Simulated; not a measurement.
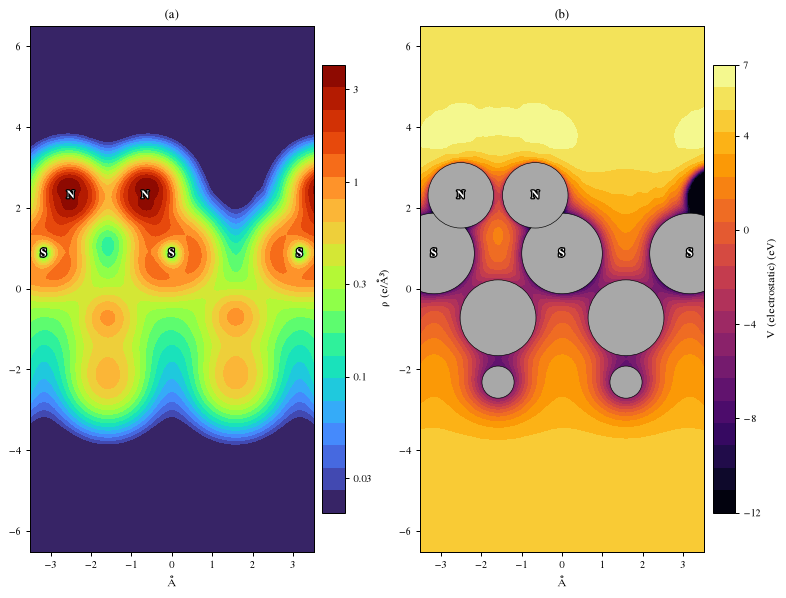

W2S4N (slab). (a) valence pseudo-density; (b) electrostatic potential energy of an electron on the (010) plane of the calculation cell, a cut from vacuum to vacuum. Grey discs cover the atomic cores in the potential map.

A point of a scan over the structure, not its minimum; not relaxed (largest force 1.9 eV/Å); PAW files of the earlier set (soft_1).

Method: DFT PBE+D3(BJ), scalar-relativistic, plane waves, PAW.

Core electrons are frozen (PAW), and the valence fields are smoothed inside the atomic spheres.

What does the map show?

- The plane passes through S and N nuclei.
- Atoms just off the plane (W, 0.9 Å away and S, 0.9 Å away) can leave unmarked features too.
- S–N (1.58 Å): ρ is about 1.8 e/Å³ halfway.
- The density dies away to nearly zero in the vacuum.

The PBE+D3(BJ) single point behind this (14 atoms in its input) needed 25 s (wall time) on 2 threads of Intel Xeon 6975P-C (Granite Rapids), with a peak memory of 1.3 GiB. The host was shared, and the program was a development build.
